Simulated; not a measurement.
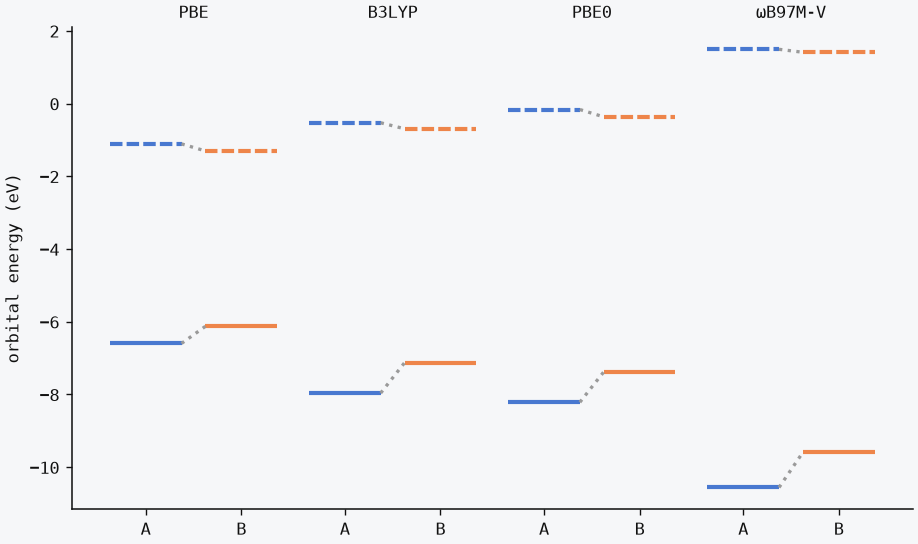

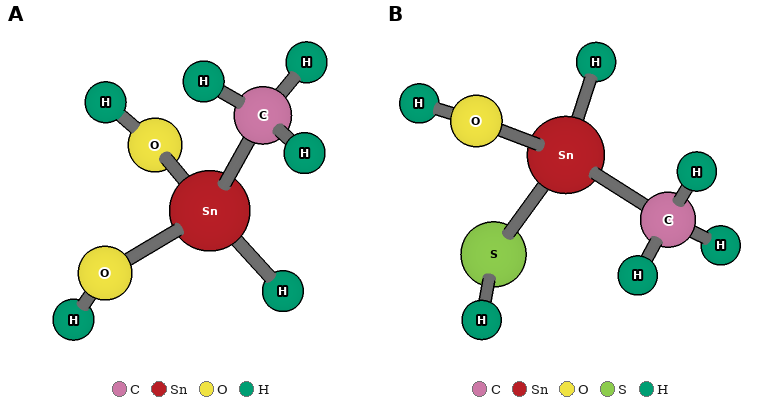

One change: A, CH₆O₂Sn (SMILES [CH3][SnH]([OH])[OH]), becomes B, CH₆OSSn (SMILES [CH3][Sn@H]([OH])[SH]). OH on Sn is replaced by SH. HOMO (solid) and LUMO (dashed) computed in def2-TZVPP at PBE0-D4/def2-TZVP geometries, both minima by their frequencies, gas phase. Empty levels above zero depend strongly on the basis.

Q: What does the change do to HOMO and LUMO?

A: PBE: the HOMO rises by 0.47 eV, the LUMO falls by 0.19 eV, and the separation goes from 5.49 to 4.82 eV. B3LYP: the HOMO rises by 0.84 eV, the LUMO falls by 0.17 eV, and the separation goes from 7.44 to 6.43 eV. PBE0: the HOMO rises by 0.84 eV, the LUMO falls by 0.20 eV, and the separation goes from 8.05 to 7.01 eV. ωB97M-V: the HOMO rises by 0.97 eV, the LUMO falls by 0.08 eV, and the separation goes from 12.05 to 11.00 eV.

Q: Do the functionals agree on the effect?

A: They agree on the direction for both levels; the HOMO shift lies between 0.47 and 0.97 eV and the LUMO shift between −0.20 and −0.08 eV, while the separations themselves differ by up to 6.6 eV between functionals.

Known limits of this run: core potentials past krypton; spin-orbit coupling is left out, and with Sn it can shift these values.
